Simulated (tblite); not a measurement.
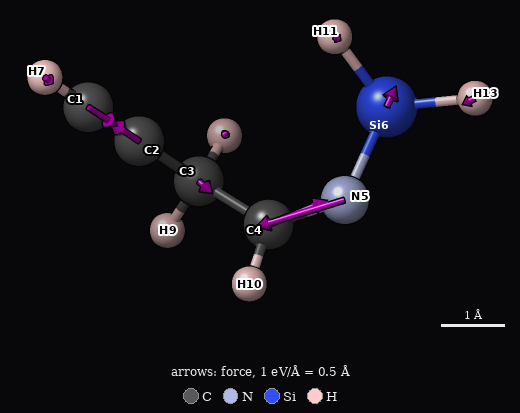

Starting geometry of C₄H₇NSi with the computed forces as purple arrows. A ball-and-stick model, seen at a tilt.

These are results of GFN2-xTB geometry optimisation, gas phase (tblite), not measurements. 

Is this structure relaxed? If not, where do the atoms go?

It isn't relaxed: the largest force vector, on the N atom, is 3.05 eV/Å. The final displacements have little in common with the starting forces (cosine between the two patterns 0.09). Over 156 geometry steps the energy falls by 0.248 eV. An H atom moves most after the best rigid fit: 1.57 Å. By element the largest moves are H 1.57 Å, C 0.67 Å, N 0.43 Å, Si 0.30 Å. Near-neighbour distances that change, for instance: C–N 1.295 → 1.246 Å, C–C 1.533 → 1.507 Å, H–Si 1.483 → 1.459 Å, C–C 1.213 → 1.197 Å. Among the angles between lasting bonds that change: C–N–Si 124.0° → 137.5°, N–Si–H 108.0° → 118.9°, N–Si–H 110.1° → 102.8°. Among other motions, groups turn about N–Si by about 60°, C–C by about 30°. Cost: 0.64 s on 1 thread of Arm Neoverse V2, on a shared host.
